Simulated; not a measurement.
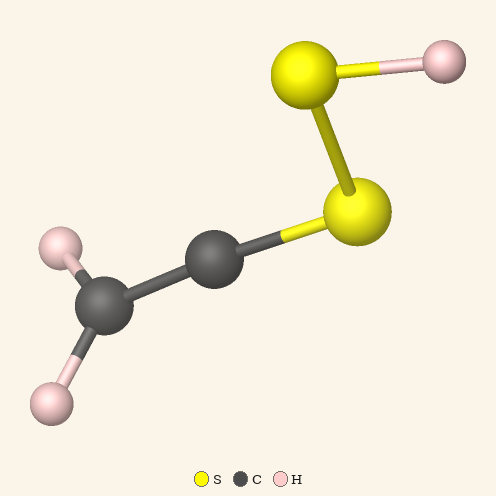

(Drawn from a calculation with the program.)

The picture shows a molecular structure as a ball-and-stick model.

The species has charge +1 and is a spin singlet.

Q: Give the formula.

A: C₂H₃S₂⁺, 7 atoms: 2 carbon, 3 hydrogen and 2 sulfur.

Q: Which point group does it belong to?

A: Cs.

Q: How many atoms are distinct by symmetry?

A: 6: 1 S, 1 C, 1 C, 1 S, 2 H, 1 H.

Q: Count the bonded pairs by element.

A: 2 C–H, 1 C–C, 1 S–S, 1 C–S, 1 S–H. Sticks follow a distance rule.

The run behind this (7 atoms in its input) took 38 s on 2 threads of Arm Neoverse V2. The host was shared, so the time is rough. The program was a development build.
